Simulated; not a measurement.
# C$_{2}$H$_{6}$ClY: what the fields show

Input

```
crystal:
  periodic: [false, false, false]
  atoms:
    - {symbol: C, position_ang: [0.365565, 1.820333, -0.468939]}
    - {symbol: C, position_ang: [-0.163632, -1.907890, -0.187966]}
    - {symbol: Cl, position_ang: [-0.737361, 0.368086, 3.159236]}
    - {symbol: "Y", position_ang: [0.387803, 0.015151, 0.994037]}
    - {symbol: H, position_ang: [0.733266, 1.548323, -1.477725]}
    - {symbol: H, position_ang: [0.950755, 2.699195, -0.136487]}
    - {symbol: H, position_ang: [-0.670471, 2.186602, -0.609518]}
    - {symbol: H, position_ang: [-0.884456, -1.653557, -0.990503]}
    - {symbol: H, position_ang: [0.708413, -2.358582, -0.704216]}
    - {symbol: H, position_ang: [-0.628222, -2.713205, 0.410183]}
basis:
  gaussian:
    orbitals: def2-TZVPD
output: {forces: true, orbitals: {seedname: orbitals}}
hamiltonian:
  xc: pbe0
```

Launched as:

```sh
dft run input.yaml --threads 2 --pin off --max-ram 5220MiB --events-out events.jsonl --progress --plain --runs-dir runs
```

Geometry: PBE0-D4/def2-SVP; core potentials replace the inner electrons of Y.

The calculation used an electronic-structure code, isolated molecule in a Gaussian basis; Kohn-Sham density functional theory, functional PBE0.

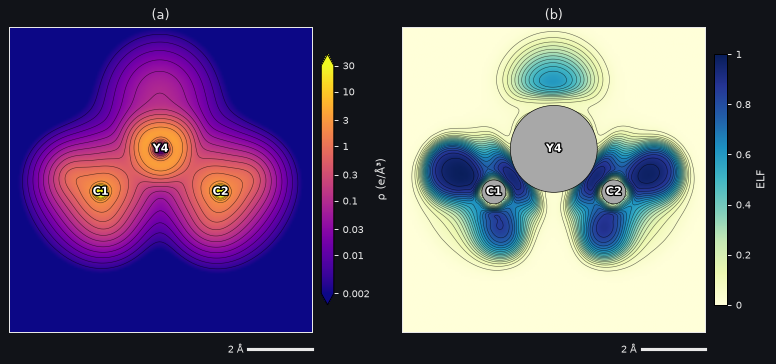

Figure 1. (a) electron density; (b) electron localisation function on the plane of atoms C1, Y4 and C2. Grey discs cover the atomic cores in the ELF map.

**Read the bonding off the picture.**

Atoms in the plane: C and Y. C–Y (2.32 Å): the density is about 0.55 e/Å³ at the midpoint; the ELF peaks at about 0.95 in the valence shell of C, 0.7 Å from its nucleus, and is about 0.40 at the midpoint.

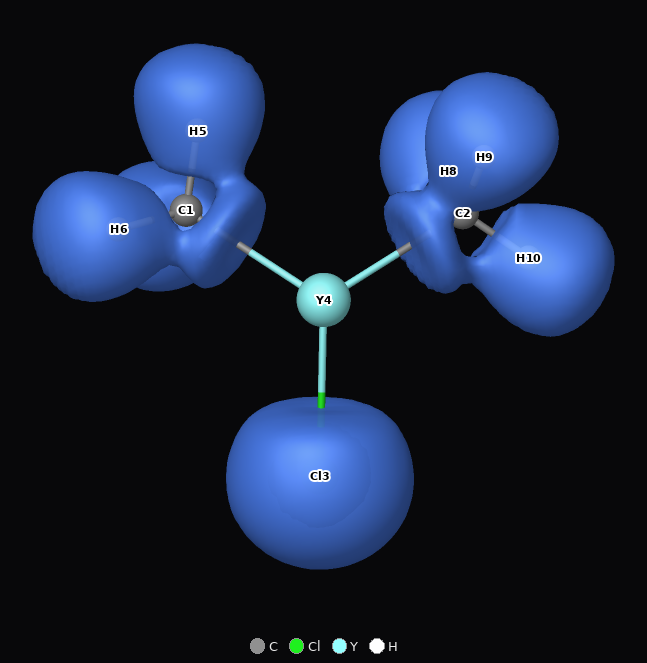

Figure 2. Isosurface of the electron localisation function at 0.75 (blue), seen across its widest extent. Core shells and regions of very low density are left out.

**Describe the localisation domains.**

At this value the surface marks out one region wrapped around Cl (its valence shell) and two joined regions spread over several atoms (C, H), in which their bonds and any lone pairs are merged.


 Y–Cl (2.47 Å): the ELF peaks at about 0.85 in the valence shell of Cl, 0.8 Å from its nucleus, and is about 0.30 at the midpoint; a largely ionic contact.

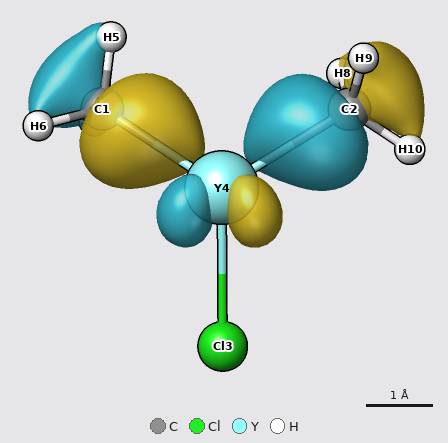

Figure 3. One frontier orbital at ±0.15 Å⁻³ᐟ² (yellow and cyan are the two phases), seen across its widest extent.

**Which orbital is it: HOMO or LUMO?**

The HOMO, at −6.81 eV. By Hirshfeld shares it lies mainly on C2 (about 30 %), C1 (about 30 %) and Y4 (about 25 %).

The run behind this (10 atoms in its input) took 8.4 s (wall time) on 2 threads of Arm Neoverse V2. The host was shared with other jobs. The program was a development build.
